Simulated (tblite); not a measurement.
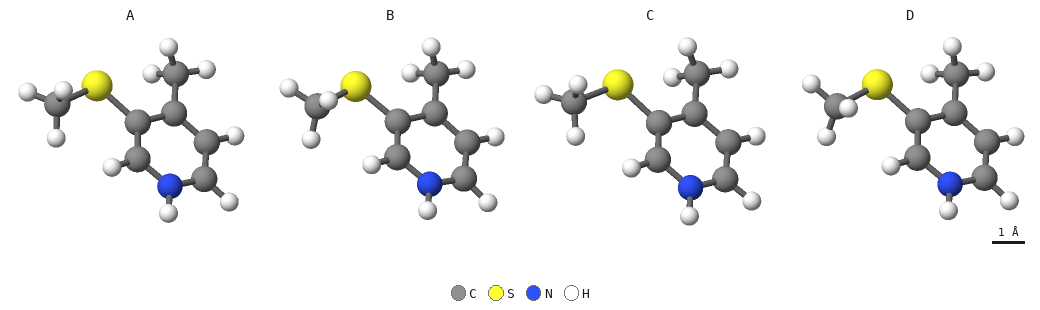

4 geometries from one relaxation of C7H10NS (charge +1), in shuffled order. The picture is a ball-and-stick view, seen at a tilt.

These are results of GFN2-xTB geometry optimisation, gas phase (tblite), not measurements. 

> Order the frames from highest to lowest energy.

C, A, B, D. They are steps 0, 21, 31, 72, at +8.63 kcal/mol, +1.73 kcal/mol, +0.70 kcal/mol relative to the last. After 72 geometry steps the energy has fallen by 8.63 kcal/mol. The atom that moves furthest after the best rigid fit is an H atom (0.82 Å). By element the largest moves are H 0.82 Å, C 0.18 Å, N 0.13 Å, S 0.08 Å. Near-neighbour distances that change, for instance: H–N 1.063 → 1.017 Å, C–S 1.781 → 1.737 Å, C–S 1.840 → 1.810 Å, C–N 1.368 → 1.340 Å. Among the angles between lasting bonds that change: C–S–C 110.8° → 104.6°, C–C–H 104.2° → 109.9°, S–C–H 104.9° → 110.5°. Groups turn about C–S by about 40°.

Timing: the GFN2-xTB geometry optimisation behind this (19 atoms in its input) took 0.48 s of wall time on one thread of Arm Neoverse V2, with a peak memory of 0.18 GiB. The host was shared, so the time is rough.
